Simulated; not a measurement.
# PbO: zone-centre modes as displacements

PbO in the hexagonal space group P6₃mc; a = 4.175 Å and c = 5.581 Å. Drawn are three of the zone-centre modes. The arrows give direction and relative size of each atom's displacement. Modes computed with PBEsol by linear response (a plane-wave cutoff of 420 eV and 9 × 9 × 6 k-points), at the computed lattice constants.

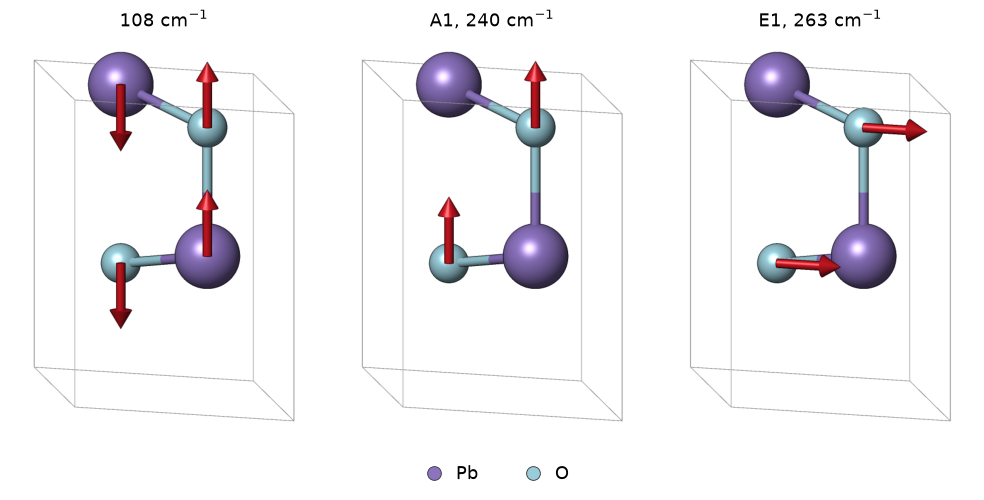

The mode at 108 cm⁻¹: Pb has 93 % of the kinetic energy. It absorbs no infrared light. The A1 mode at 240 cm⁻¹: O has 93 % of the kinetic energy. It absorbs infrared light. The E1 mode at 263 cm⁻¹ is twofold, so the motion can also point elsewhere; in it O has 93 % of the kinetic energy. It absorbs infrared light. The electric field that a polar vibration sets up near the zone centre splits off a longitudinal mode at a higher frequency, which isn't drawn here.

The structure was drawn up for calculations; no measured crystal of this kind stands behind it.

Measured cost: 3.7 min on 2 threads of Arm Neoverse V1, shared host (DFPT phonons, PBEsol, PbO, 4 atoms, k-mesh 9×9×6, cutoff 420 eV).
